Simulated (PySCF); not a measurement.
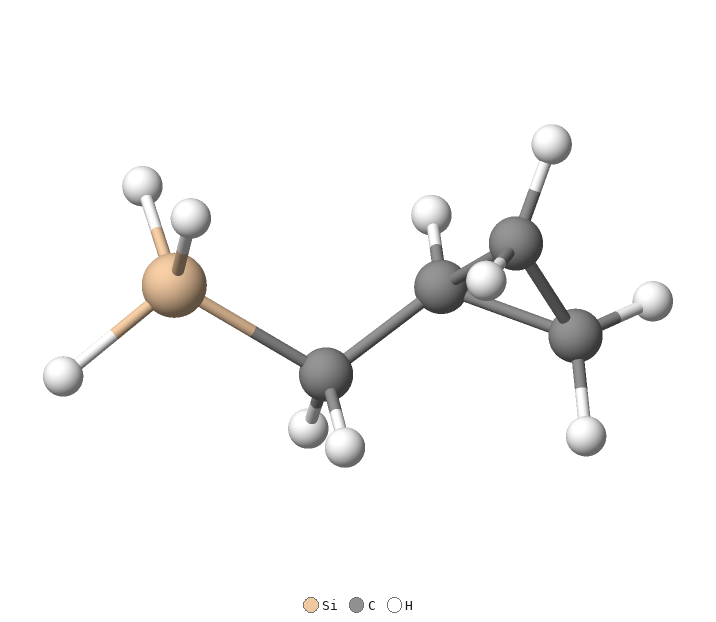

(Drawn from a calculation with PySCF.)

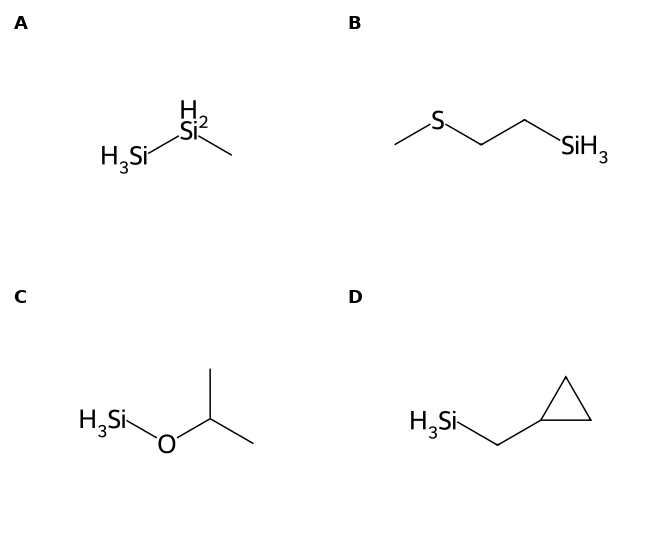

**The first picture shows one of the molecules drawn in the second. Which?**

D, `[SiH3]CC1CC1`.

Cost: 4 timed runs behind this (inputs of 11 to 15 atoms) took 12 to 49 s of wall time each, on one thread of Arm Neoverse V1 or Arm Neoverse V2. The hosts were shared, so the times are rough.
